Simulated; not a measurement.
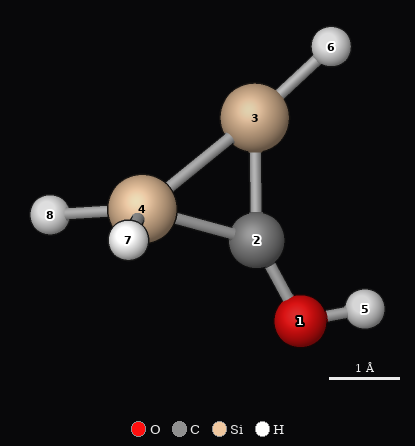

The starting structure (ball-and-stick view, seen at a tilt; atoms are numbered from 1 in the order of the input). Bond lengths as drawn: C–O 1.33 Å, C–Si 1.75 to 1.88 Å, H–O 0.97 Å, H–Si 1.50 Å and Si–Si 2.23 Å.

Molecular dynamics of CH$_{4}$OSi$_{2}$ (part 1 of 3)

The run: molecular dynamics of CH$_{4}$OSi$_{2}$. Method and program: RKS PBE0-D4/def2-SVP.

It belongs to a series of runs on one base structure; here: dynamics from the start. Figures and captions count atoms from 1; the log counts them from 0 in places.

**Input file**
```yaml
crystal:
  periodic: [false, false, false]
  atoms:
    - { symbol: O, position_ang: [-0.751207, 1.238864, -1.283207] }
    - { symbol: C, position_ang: [-0.289813, 0.51512, -0.267289] }
    - { symbol: Si, position_ang: [0.475299, 0.399788, 1.306265] }
    - { symbol: Si, position_ang: [-0.038995, -1.3276, -0.014931] }
    - { symbol: H, position_ang: [-0.51746, 2.166807, -1.146327] }
    - { symbol: H, position_ang: [1.425699, 1.307526, 2.023838] }
    - { symbol: H, position_ang: [0.828768, -2.036675, -1.012375] }
    - { symbol: H, position_ang: [-1.132302, -2.263839, 0.394016] }
basis:
  gaussian: { orbitals: def2-SVP }
hamiltonian:
  xc: pbe0
  dispersion: d4
md:
  timestep: 0.5
  n_steps: 100
  ensemble: nvt_langevin
  temperature: 1000.0
  initial_velocities: maxwell_boltzmann
  seed: 462229
  friction: 0.001
```

Command:
```bash
dft run input.yaml --threads 1 --pin off --max-ram 2048MiB --backend cpu --events-out ev --progress --plain --runs-dir out
```

**What the program printed**
```
Engine: dft, aarch64-unknown-linux-gnu
Functional definition: PBE0
  parameter a = 0.25
  parameter kappa = 0.804
  parameter beta = 0.06672455060314922
  exchange = (1 - a)*pbe_x(kappa = kappa, mu = beta*pi^2/3) + a*exact_x
  correlation = pbe_c(beta = beta)
870 factors; integrals over basis functions are off by at most 4.1e-4 eV
mean field evaluation 1: about -18877.8325 eV, gradient 5.0e1 eV
mean field evaluation 2: about -18858.1217 eV, gradient 9.5e1 eV
mean field evaluation 4: about -18883.8487 eV, gradient 6.4e0 eV
mean field evaluation 8: about -18883.9928 eV, gradient 5.1e-1 eV
mean field evaluation 16: about -18883.9933 eV, gradient 1.2e-5 eV
mean field -18883.99331765 eV, -693.9739543931 hartree, gradient 1.2e-5 eV, S^2 0.000000; 0 other end points of the search recorded, 0 dependent functions left out
the calculation of the forces begins
reference -18883.99334176 eV, -693.9739552792 hartree; 23, 23 occupied and 61, 61 virtual orbitals, 870 factors
md step     0: t =     0.00 fs  T =   875.0 K  F+E_penalty+E_count = -18884.15475927 eV  E_kin = 0.904820 eV  (27 SCF iters)
these checks for a lower state are left out or cut short: starts, cluster_reference, orbital_swaps, neighbouring_geometries, increment
870 factors; integrals over basis functions are off by at most 4.1e-4 eV
mean field -18883.98693246 eV, -693.9737197417 hartree, gradient 2.9e-5 eV, S^2 0.000000; 0 other end points of the search recorded, 0 dependent functions left out
the calculation of the forces begins
reference -18883.98695656 eV, -693.9737206274 hartree; 23, 23 occupied and 61, 61 virtual orbitals, 870 factors
md step     1: t =     0.50 fs  T =   889.1 K  F+E_penalty+E_count = -18884.14834918 eV  E_kin = 0.919425 eV  (27 SCF iters, 3 dispersion substeps)
[... from here on the SCF iterations and repeated set-up lines of each step are left out, up to the last step ...]
md step     2: t =     1.00 fs  T =   872.1 K  F+E_penalty+E_count = -18884.12995487 eV  E_kin = 0.901790 eV  (27 SCF iters, 3 dispersion substeps)
md step     3: t =     1.50 fs  T =   814.6 K  F+E_penalty+E_count = -18884.10186679 eV  E_kin = 0.842343 eV  (27 SCF iters, 3 dispersion substeps)
md step     4: t =     2.00 fs  T =   790.0 K  F+E_penalty+E_count = -18884.06778755 eV  E_kin = 0.816950 eV  (27 SCF iters, 3 dispersion substeps)
md step     5: t =     2.50 fs  T =   736.1 K  F+E_penalty+E_count = -18884.03151940 eV  E_kin = 0.761135 eV  (27 SCF iters, 3 dispersion substeps)
md step     6: t =     3.00 fs  T =   689.7 K  F+E_penalty+E_count = -18883.99533070 eV  E_kin = 0.713167 eV  (28 SCF iters, 3 dispersion substeps)
md step     7: t =     3.50 fs  T =   671.1 K  F+E_penalty+E_count = -18883.95913761 eV  E_kin = 0.694009 eV  (28 SCF iters, 3 dispersion substeps)
md step     8: t =     4.00 fs  T =   631.0 K  F+E_penalty+E_count = -18883.92375792 eV  E_kin = 0.652509 eV  (27 SCF iters, 3 dispersion substeps)
md step     9: t =     4.50 fs  T =   613.1 K  F+E_penalty+E_count = -18883.89003750 eV  E_kin = 0.633991 eV  (28 SCF iters, 3 dispersion substeps)
md step    10: t =     5.00 fs  T =   580.7 K  F+E_penalty+E_count = -18883.85902429 eV  E_kin = 0.600500 eV  (28 SCF iters, 3 dispersion substeps)
md step    11: t =     5.50 fs  T =   558.3 K  F+E_penalty+E_count = -18883.83253660 eV  E_kin = 0.577306 eV  (27 SCF iters, 3 dispersion substeps)
md step    12: t =     6.00 fs  T =   543.1 K  F+E_penalty+E_count = -18883.81147376 eV  E_kin = 0.561595 eV  (27 SCF iters, 3 dispersion substeps)
md step    13: t =     6.50 fs  T =   531.5 K  F+E_penalty+E_count = -18883.79662378 eV  E_kin = 0.549632 eV  (28 SCF iters, 3 dispersion substeps)
md step    14: t =     7.00 fs  T =   513.0 K  F+E_penalty+E_count = -18883.78689888 eV  E_kin = 0.530517 eV  (28 SCF iters, 3 dispersion substeps)
md step    15: t =     7.50 fs  T =   502.4 K  F+E_penalty+E_count = -18883.77854400 eV  E_kin = 0.519522 eV  (27 SCF iters, 3 dispersion substeps)
md step    16: t =     8.00 fs  T =   492.3 K  F+E_penalty+E_count = -18883.76835816 eV  E_kin = 0.509078 eV  (27 SCF iters, 3 dispersion substeps)
md step    17: t =     8.50 fs  T =   485.5 K  F+E_penalty+E_count = -18883.75466382 eV  E_kin = 0.502090 eV  (28 SCF iters, 3 dispersion substeps)
md step    18: t =     9.00 fs  T =   456.7 K  F+E_penalty+E_count = -18883.73655168 eV  E_kin = 0.472314 eV  (27 SCF iters, 3 dispersion substeps)
md step    19: t =     9.50 fs  T =   436.9 K  F+E_penalty+E_count = -18883.71478724 eV  E_kin = 0.451822 eV  (27 SCF iters, 3 dispersion substeps)
md step    20: t =    10.00 fs  T =   416.9 K  F+E_penalty+E_count = -18883.69122593 eV  E_kin = 0.431131 eV  (27 SCF iters, 3 dispersion substeps)
md step    21: t =    10.50 fs  T =   389.0 K  F+E_penalty+E_count = -18883.66891525 eV  E_kin = 0.402290 eV  (28 SCF iters, 3 dispersion substeps)
md step    22: t =    11.00 fs  T =   366.3 K  F+E_penalty+E_count = -18883.64949822 eV  E_kin = 0.378732 eV  (28 SCF iters, 3 dispersion substeps)
md step    23: t =    11.50 fs  T =   342.8 K  F+E_penalty+E_count = -18883.63330784 eV  E_kin = 0.354508 eV  (27 SCF iters, 3 dispersion substeps)
md step    24: t =    12.00 fs  T =   329.9 K  F+E_penalty+E_count = -18883.62034095 eV  E_kin = 0.341141 eV  (27 SCF iters, 3 dispersion substeps)
md step    25: t =    12.50 fs  T =   316.8 K  F+E_penalty+E_count = -18883.61120897 eV  E_kin = 0.327593 eV  (27 SCF iters, 3 dispersion substeps)
md step    26: t =    13.00 fs  T =   302.6 K  F+E_penalty+E_count = -18883.60616329 eV  E_kin = 0.312931 eV  (28 SCF iters, 3 dispersion substeps)
md step    27: t =    13.50 fs  T =   304.8 K  F+E_penalty+E_count = -18883.60311432 eV  E_kin = 0.315174 eV  (28 SCF iters, 3 dispersion substeps)
md step    28: t =    14.00 fs  T =   294.4 K  F+E_penalty+E_count = -18883.60096759 eV  E_kin = 0.304414 eV  (28 SCF iters, 3 dispersion substeps)
md step    29: t =    14.50 fs  T =   292.2 K  F+E_penalty+E_count = -18883.59918313 eV  E_kin = 0.302206 eV  (28 SCF iters, 3 dispersion substeps)
md step    30: t =    15.00 fs  T =   296.7 K  F+E_penalty+E_count = -18883.59616713 eV  E_kin = 0.306784 eV  (28 SCF iters, 3 dispersion substeps)
md step    31: t =    15.50 fs  T =   284.3 K  F+E_penalty+E_count = -18883.58997008 eV  E_kin = 0.293978 eV  (28 SCF iters, 3 dispersion substeps)
md step    32: t =    16.00 fs  T =   275.3 K  F+E_penalty+E_count = -18883.58025716 eV  E_kin = 0.284649 eV  (28 SCF iters, 3 dispersion substeps)
md step    33: t =    16.50 fs  T =   259.2 K  F+E_penalty+E_count = -18883.56800286 eV  E_kin = 0.268031 eV  (27 SCF iters, 3 dispersion substeps)
md step    34: t =    17.00 fs  T =   246.2 K  F+E_penalty+E_count = -18883.55473347 eV  E_kin = 0.254632 eV  (28 SCF iters, 3 dispersion substeps)
md step    35: t =    17.50 fs  T =   236.6 K  F+E_penalty+E_count = -18883.54307925 eV  E_kin = 0.244676 eV  (28 SCF iters, 3 dispersion substeps)
md step    36: t =    18.00 fs  T =   232.8 K  F+E_penalty+E_count = -18883.53471810 eV  E_kin = 0.240739 eV  (28 SCF iters, 3 dispersion substeps)
md step    37: t =    18.50 fs  T =   227.0 K  F+E_penalty+E_count = -18883.53165268 eV  E_kin = 0.234694 eV  (28 SCF iters, 3 dispersion substeps)
md step    38: t =    19.00 fs  T =   223.0 K  F+E_penalty+E_count = -18883.53438628 eV  E_kin = 0.230636 eV  (28 SCF iters, 3 dispersion substeps)
md step    39: t =    19.50 fs  T =   227.8 K  F+E_penalty+E_count = -18883.54240074 eV  E_kin = 0.235550 eV  (28 SCF iters, 3 dispersion substeps)
md step    40: t =    20.00 fs  T =   238.5 K  F+E_penalty+E_count = -18883.55556727 eV  E_kin = 0.246627 eV  (28 SCF iters, 3 dispersion substeps)
md step    41: t =    20.50 fs  T =   248.9 K  F+E_penalty+E_count = -18883.57260725 eV  E_kin = 0.257339 eV  (28 SCF iters, 3 dispersion substeps)
md step    42: t =    21.00 fs  T =   275.5 K  F+E_penalty+E_count = -18883.59316605 eV  E_kin = 0.284906 eV  (28 SCF iters, 3 dispersion substeps)
md step    43: t =    21.50 fs  T =   302.1 K  F+E_penalty+E_count = -18883.61643833 eV  E_kin = 0.312358 eV  (27 SCF iters, 3 dispersion substeps)
md step    44: t =    22.00 fs  T =   318.6 K  F+E_penalty+E_count = -18883.64091857 eV  E_kin = 0.329505 eV  (28 SCF iters, 3 dispersion substeps)
md step    45: t =    22.50 fs  T =   337.0 K  F+E_penalty+E_count = -18883.66520030 eV  E_kin = 0.348518 eV  (28 SCF iters, 3 dispersion substeps)
md step    46: t =    23.00 fs  T =   354.7 K  F+E_penalty+E_count = -18883.68739877 eV  E_kin = 0.366837 eV  (28 SCF iters, 3 dispersion substeps)
md step    47: t =    23.50 fs  T =   373.9 K  F+E_penalty+E_count = -18883.70581131 eV  E_kin = 0.386660 eV  (28 SCF iters, 3 dispersion substeps)
md step    48: t =    24.00 fs  T =   400.0 K  F+E_penalty+E_count = -18883.71984006 eV  E_kin = 0.413647 eV  (28 SCF iters, 3 dispersion substeps)
md step    49: t =    24.50 fs  T =   408.2 K  F+E_penalty+E_count = -18883.72802492 eV  E_kin = 0.422064 eV  (27 SCF iters, 3 dispersion substeps)
md step    50: t =    25.00 fs  T =   398.3 K  F+E_penalty+E_count = -18883.72946393 eV  E_kin = 0.411855 eV  (28 SCF iters, 3 dispersion substeps)
md step    51: t =    25.50 fs  T =   399.5 K  F+E_penalty+E_count = -18883.72520154 eV  E_kin = 0.413115 eV  (28 SCF iters, 3 dispersion substeps)
md step    52: t =    26.00 fs  T =   368.9 K  F+E_penalty+E_count = -18883.71628025 eV  E_kin = 0.381491 eV  (28 SCF iters, 3 dispersion substeps)
md step    53: t =    26.50 fs  T =   344.2 K  F+E_penalty+E_count = -18883.70474192 eV  E_kin = 0.355950 eV  (27 SCF iters, 3 dispersion substeps)
md step    54: t =    27.00 fs  T =   332.7 K  F+E_penalty+E_count = -18883.69396273 eV  E_kin = 0.344004 eV  (28 SCF iters, 3 dispersion substeps)
md step    55: t =    27.50 fs  T =   338.3 K  F+E_penalty+E_count = -18883.68640962 eV  E_kin = 0.349803 eV  (28 SCF iters, 3 dispersion substeps)
md step    56: t =    28.00 fs  T =   339.4 K  F+E_penalty+E_count = -18883.68280949 eV  E_kin = 0.350993 eV  (28 SCF iters, 3 dispersion substeps)
md step    57: t =    28.50 fs  T =   356.0 K  F+E_penalty+E_count = -18883.68198321 eV  E_kin = 0.368154 eV  (28 SCF iters, 3 dispersion substeps)
md step    58: t =    29.00 fs  T =   365.4 K  F+E_penalty+E_count = -18883.68253953 eV  E_kin = 0.377817 eV  (28 SCF iters, 3 dispersion substeps)
md step    59: t =    29.50 fs  T =   366.7 K  F+E_penalty+E_count = -18883.68317917 eV  E_kin = 0.379237 eV  (28 SCF iters, 3 dispersion substeps)
md step    60: t =    30.00 fs  T =   366.4 K  F+E_penalty+E_count = -18883.68273121 eV  E_kin = 0.378847 eV  (27 SCF iters, 3 dispersion substeps)
md step    61: t =    30.50 fs  T =   363.3 K  F+E_penalty+E_count = -18883.67961374 eV  E_kin = 0.375692 eV  (27 SCF iters, 3 dispersion substeps)
md step    62: t =    31.00 fs  T =   354.2 K  F+E_penalty+E_count = -18883.67370422 eV  E_kin = 0.366256 eV  (28 SCF iters, 3 dispersion substeps)
md step    63: t =    31.50 fs  T =   358.0 K  F+E_penalty+E_count = -18883.66617094 eV  E_kin = 0.370201 eV  (27 SCF iters, 3 dispersion substeps)
md step    64: t =    32.00 fs  T =   330.5 K  F+E_penalty+E_count = -18883.65789136 eV  E_kin = 0.341800 eV  (28 SCF iters, 3 dispersion substeps)
md step    65: t =    32.50 fs  T =   339.2 K  F+E_penalty+E_count = -18883.64920943 eV  E_kin = 0.350719 eV  (28 SCF iters, 3 dispersion substeps)
md step    66: t =    33.00 fs  T =   316.3 K  F+E_penalty+E_count = -18883.64103508 eV  E_kin = 0.327099 eV  (28 SCF iters, 3 dispersion substeps)
md step    67: t =    33.50 fs  T =   305.2 K  F+E_penalty+E_count = -18883.63436700 eV  E_kin = 0.315590 eV  (27 SCF iters, 3 dispersion substeps)
md step    68: t =    34.00 fs  T =   293.3 K  F+E_penalty+E_count = -18883.62983268 eV  E_kin = 0.303334 eV  (28 SCF iters, 3 dispersion substeps)
md step    69: t =    34.50 fs  T =   294.2 K  F+E_penalty+E_count = -18883.62834601 eV  E_kin = 0.304176 eV  (28 SCF iters, 3 dispersion substeps)
md step    70: t =    35.00 fs  T =   291.7 K  F+E_penalty+E_count = -18883.62965554 eV  E_kin = 0.301680 eV  (27 SCF iters, 3 dispersion substeps)
md step    71: t =    35.50 fs  T =   294.9 K  F+E_penalty+E_count = -18883.63475965 eV  E_kin = 0.304995 eV  (28 SCF iters, 3 dispersion substeps)
md step    72: t =    36.00 fs  T =   304.6 K  F+E_penalty+E_count = -18883.64497037 eV  E_kin = 0.315012 eV  (28 SCF iters, 3 dispersion substeps)
md step    73: t =    36.50 fs  T =   318.9 K  F+E_penalty+E_count = -18883.65934590 eV  E_kin = 0.329743 eV  (28 SCF iters, 3 dispersion substeps)
md step    74: t =    37.00 fs  T =   335.3 K  F+E_penalty+E_count = -18883.67522578 eV  E_kin = 0.346778 eV  (28 SCF iters, 3 dispersion substeps)
md step    75: t =    37.50 fs  T =   350.4 K  F+E_penalty+E_count = -18883.69045913 eV  E_kin = 0.362379 eV  (28 SCF iters, 3 dispersion substeps)
md step    76: t =    38.00 fs  T =   360.9 K  F+E_penalty+E_count = -18883.70352408 eV  E_kin = 0.373219 eV  (28 SCF iters, 3 dispersion substeps)
md step    77: t =    38.50 fs  T =   381.6 K  F+E_penalty+E_count = -18883.71292518 eV  E_kin = 0.394628 eV  (28 SCF iters, 3 dispersion substeps)
md step    78: t =    39.00 fs  T =   366.9 K  F+E_penalty+E_count = -18883.71812921 eV  E_kin = 0.379455 eV  (27 SCF iters, 3 dispersion substeps)
md step    79: t =    39.50 fs  T =   362.2 K  F+E_penalty+E_count = -18883.71932428 eV  E_kin = 0.374527 eV  (27 SCF iters, 3 dispersion substeps)
md step    80: t =    40.00 fs  T =   351.6 K  F+E_penalty+E_count = -18883.71846152 eV  E_kin = 0.363549 eV  (28 SCF iters, 3 dispersion substeps)
md step    81: t =    40.50 fs  T =   358.2 K  F+E_penalty+E_count = -18883.71705092 eV  E_kin = 0.370401 eV  (28 SCF iters, 3 dispersion substeps)
md step    82: t =    41.00 fs  T =   352.6 K  F+E_penalty+E_count = -18883.71559902 eV  E_kin = 0.364633 eV  (28 SCF iters, 3 dispersion substeps)
md step    83: t =    41.50 fs  T =   341.7 K  F+E_penalty+E_count = -18883.71512595 eV  E_kin = 0.353333 eV  (28 SCF iters, 3 dispersion substeps)
md step    84: t =    42.00 fs  T =   340.1 K  F+E_penalty+E_count = -18883.71738981 eV  E_kin = 0.351687 eV  (28 SCF iters, 3 dispersion substeps)
md step    85: t =    42.50 fs  T =   349.4 K  F+E_penalty+E_count = -18883.72547551 eV  E_kin = 0.361324 eV  (28 SCF iters, 3 dispersion substeps)
md step    86: t =    43.00 fs  T =   362.5 K  F+E_penalty+E_count = -18883.74117738 eV  E_kin = 0.374866 eV  (28 SCF iters, 3 dispersion substeps)
md step    87: t =    43.50 fs  T =   395.8 K  F+E_penalty+E_count = -18883.76392459 eV  E_kin = 0.409327 eV  (28 SCF iters, 3 dispersion substeps)
md step    88: t =    44.00 fs  T =   425.8 K  F+E_penalty+E_count = -18883.79319942 eV  E_kin = 0.440272 eV  (28 SCF iters, 3 dispersion substeps)
md step    89: t =    44.50 fs  T =   462.5 K  F+E_penalty+E_count = -18883.82739688 eV  E_kin = 0.478277 eV  (28 SCF iters, 3 dispersion substeps)
md step    90: t =    45.00 fs  T =   499.7 K  F+E_penalty+E_count = -18883.86210455 eV  E_kin = 0.516756 eV  (27 SCF iters, 3 dispersion substeps)
md step    91: t =    45.50 fs  T =   528.7 K  F+E_penalty+E_count = -18883.89304439 eV  E_kin = 0.546684 eV  (28 SCF iters, 3 dispersion substeps)
md step    92: t =    46.00 fs  T =   556.1 K  F+E_penalty+E_count = -18883.91812479 eV  E_kin = 0.575094 eV  (28 SCF iters, 3 dispersion substeps)
md step    93: t =    46.50 fs  T =   580.5 K  F+E_penalty+E_count = -18883.93607216 eV  E_kin = 0.600310 eV  (28 SCF iters, 3 dispersion substeps)
md step    94: t =    47.00 fs  T =   599.7 K  F+E_penalty+E_count = -18883.94537733 eV  E_kin = 0.620158 eV  (27 SCF iters, 3 dispersion substeps)
md step    95: t =    47.50 fs  T =   608.2 K  F+E_penalty+E_count = -18883.94538606 eV  E_kin = 0.628947 eV  (28 SCF iters, 3 dispersion substeps)
md step    96: t =    48.00 fs  T =   618.5 K  F+E_penalty+E_count = -18883.93832103 eV  E_kin = 0.639612 eV  (28 SCF iters, 3 dispersion substeps)
md step    97: t =    48.50 fs  T =   623.1 K  F+E_penalty+E_count = -18883.92708743 eV  E_kin = 0.644307 eV  (28 SCF iters, 3 dispersion substeps)
md step    98: t =    49.00 fs  T =   603.9 K  F+E_penalty+E_count = -18883.91428309 eV  E_kin = 0.624490 eV  (28 SCF iters, 3 dispersion substeps)
md step    99: t =    49.50 fs  T =   609.2 K  F+E_penalty+E_count = -18883.90144743 eV  E_kin = 0.629966 eV  (27 SCF iters, 3 dispersion substeps)
these checks for a lower state are left out or cut short: starts, cluster_reference, orbital_swaps, neighbouring_geometries, increment
870 factors; integrals over basis functions are off by at most 4.3e-4 eV
mean field -18883.72540278 eV, -693.9641087033 hartree, gradient 2.8e-5 eV, S^2 0.000000; 0 other end points of the search recorded, 0 dependent functions left out
the calculation of the forces begins
reference -18883.72542725 eV, -693.9641096025 hartree; 23, 23 occupied and 61, 61 virtual orbitals, 870 factors
870 factors; integrals over basis functions are off by at most 4.3e-4 eV
mean field evaluation 608: about -18883.7254 eV, gradient 2.1e-4 eV
mean field -18883.72540278 eV, -693.9641087033 hartree, gradient 2.8e-5 eV, S^2 0.000000; 1 other end points of the search recorded, 0 dependent functions left out
the calculation of the forces begins
reference -18883.72542725 eV, -693.9641096025 hartree; 23, 23 occupied and 61, 61 virtual orbitals, 870 factors
md step   100: t =    50.00 fs  T =   599.3 K  F+E_penalty+E_count = -18883.88867201 eV  E_kin = 0.619776 eV  (29 SCF iters, 3 dispersion substeps)
```

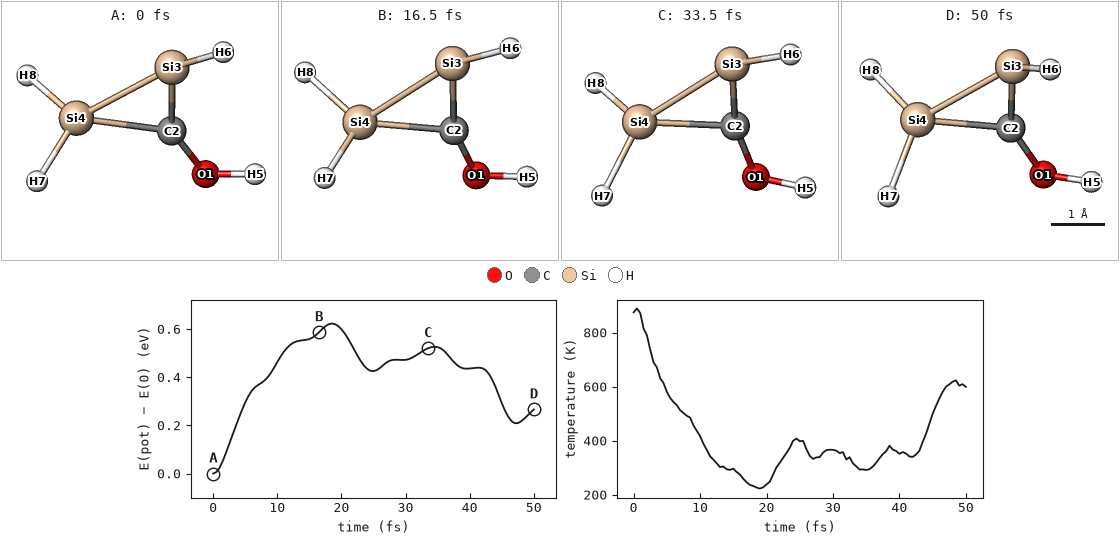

Frames of the molecular dynamics (ball-and-stick, seen at a tilt) above the curves, on which the letters mark them. The trajectory kept here has 101 frames over 50 fs. The temperature starts at 875 K, ranges from 223 to 889 K and averages 401 K over the second half. The potential energy ends 0.266 eV above its first value. After an unweighted best fit of the last frame on the first, the root-mean-square displacement is 0.18 Å, and H7 has moved furthest (0.33 Å).

Cost: the PBE0-D4/def2-SVP dynamics run behind this (8 atoms in its input) took 5 min on one thread of Arm Neoverse V1, with a peak memory of 0.15 GiB. The host was shared with other jobs. The program was a development build.
